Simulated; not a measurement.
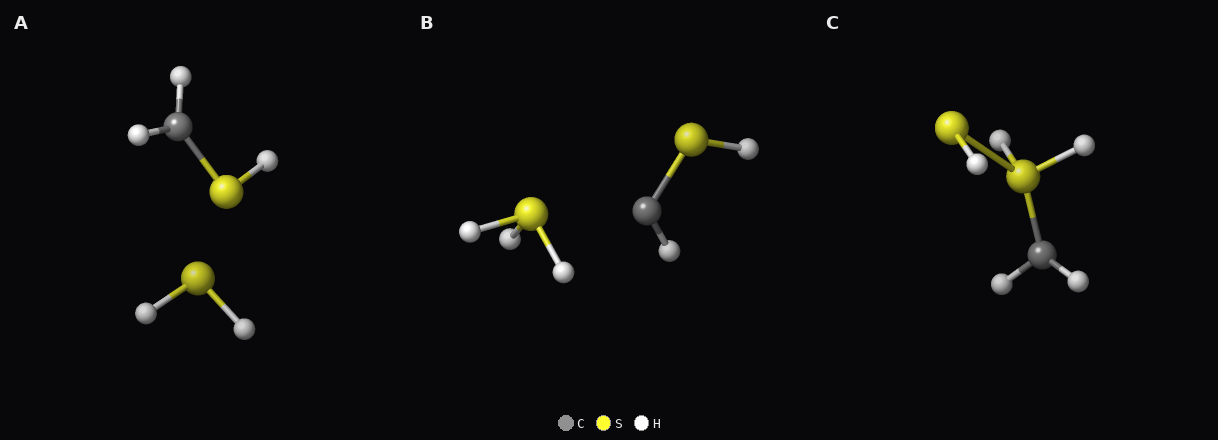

3 stationary structures of one formula. Charge +1, singlet. Geometries: PBE0-D4/def2-TZVP. Electronic energies: RHF-CCSD(T) (frozen core)/def2-TZVPP, without zero-point energy. No frequency run is at hand to confirm each as a minimum. Each is one conformer, not always the lowest.

Rank them by energy, lowest first.

A is lowest (C1); B lies 2.020 eV above it, C lies 2.457 eV above it (C1).

Cost: 3 timed runs behind this (CCSD(T)/def2-TZVPP; inputs of 8 atoms) took 43 to 45 s of wall time each, on 2 threads of Arm Neoverse V1. The hosts were shared, so the times are rough. The program was a development build.
